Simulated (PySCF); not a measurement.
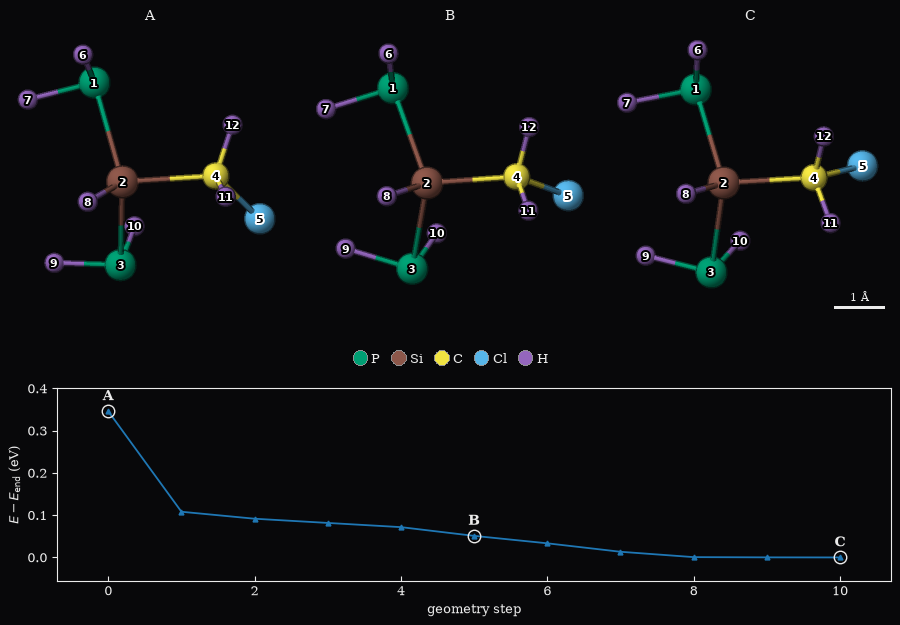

Frames of a relaxation of CH7ClP2Si, marked on the history of the run. A ball-and-stick model, seen at a tilt.

The start comes from GFN2-xTB. Its atoms were then displaced at random by about 0.01 Å.

The calculation used PBE0-D3(BJ)/def2-SVP geometry optimisation, gas phase in PySCF. 

**Describe the path.**

The largest move after the best rigid fit is that of Cl5, 1.10 Å. By element the largest moves are Cl 1.10 Å, H 0.78 Å, P 0.29 Å, C 0.05 Å, Si 0.04 Å. Some distances before and after: P3–Cl5 3.071 → 3.778 Å, Si2–C4 1.958 → 1.898 Å, P1–H6 1.373 → 1.432 Å, C4–H11 1.056 → 1.100 Å. Among the angles between lasting bonds that change: P3–Si2–C4 102.4° → 107.1°, P1–Si2–P3 115.8° → 111.8°, Si2–P3–H9 96.6° → 93.8°. Among other motions, groups turn about Si2–C4 by about 50°. The energy falls by 0.346 eV in 10 geometry steps. From step 0 to 5: Cl5 moves most (0.52 Å), energy −0.295 eV. From step 5 to 10: Cl5 moves most (0.61 Å), energy −0.051 eV.

```csv
step,"E − E(0), eV"
0,0.0000
1,-0.2380
2,-0.2545
3,-0.2644
4,-0.2744
5,-0.2951
6,-0.3127
7,-0.3327
8,-0.3454
9,-0.3459
10,-0.3461
```

Timing: the PBE0-D3(BJ)/def2-SVP geometry optimisation behind this (12 atoms in its input) took 1.9 min of wall time on one thread of Arm Neoverse N1, with a peak memory of 0.52 GiB. The host was shared, so the time is rough.
